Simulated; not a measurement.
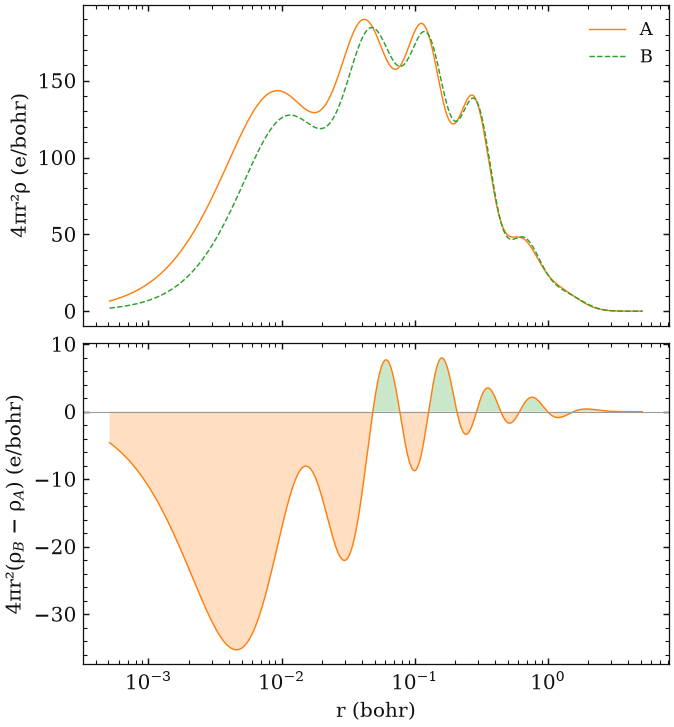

Cf⁴⁺ (Z = 98, 94 electrons) in [Rn] 5f8 (open shells shared over both j by 2j + 1) was computed with two values of the speed of light (atomic units): c = 13703.6; c = 171.295. Theory: Dirac Kohn-Sham, PBE, spin-unpolarised, spherical densities, point nucleus (computed with the in-house radial solver).

The plot shows both radial densities and the radial density of run B less that of run A; on the logarithmic r axis, areas aren't charges.

Which run is A and which is B? Where does the charge move?

A is c = 171.295; B is c = 13703.6. B holds 1.7 electrons more than A where the difference is positive (most at r = 0.16 bohr) and 1.7 electrons fewer where it is negative (most at r = 0.0046 bohr), with no net change.

Run times: of two timed runs behind this, the shorter needed 0.19 s of wall time and the longer 0.2 s, on one thread (processor not recorded).
